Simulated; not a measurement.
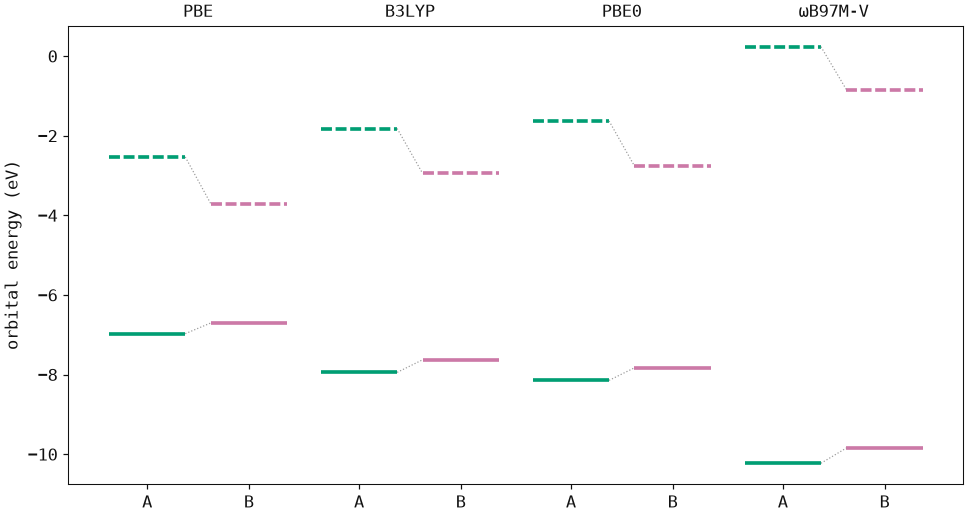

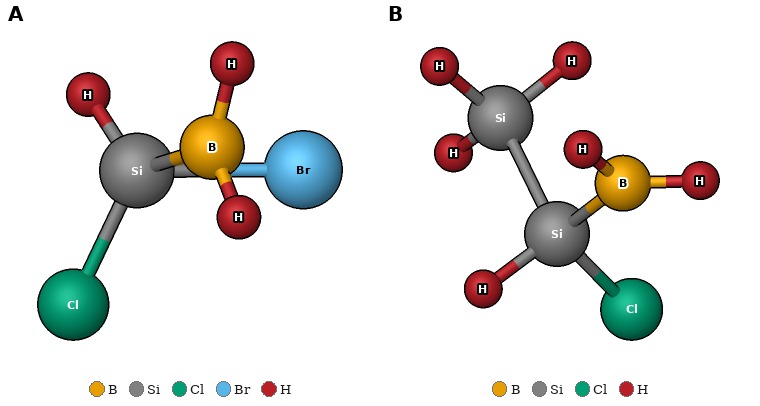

One change: A, BSiH₃BrCl (SMILES B[Si@H](Cl)Br), becomes B, BSi₂H₆Cl (SMILES B[Si@@H]([SiH3])Cl). Br on Si is replaced by SiH₃. HOMO (solid) and LUMO (dashed) computed in def2-TZVPP at PBE0-D4/def2-TZVP geometries, both minima by their frequencies, gas phase. Empty levels above zero depend strongly on the basis.

### What does the change do to HOMO and LUMO?

PBE: the HOMO rises by 0.27 eV, the LUMO falls by 1.17 eV, and the separation goes from 4.44 to 3.00 eV. B3LYP: the HOMO rises by 0.32 eV, the LUMO falls by 1.13 eV, and the separation goes from 6.12 to 4.68 eV. PBE0: the HOMO rises by 0.32 eV, the LUMO falls by 1.13 eV, and the separation goes from 6.52 to 5.07 eV. ωB97M-V: the HOMO rises by 0.38 eV, the LUMO falls by 1.08 eV, and the separation goes from 10.46 to 9.00 eV.

### Do the functionals agree on the effect?

They agree on the direction for both levels; the HOMO shift lies between 0.27 and 0.38 eV and the LUMO shift between −1.17 and −1.08 eV, while the separations themselves differ by up to 6.0 eV between functionals.
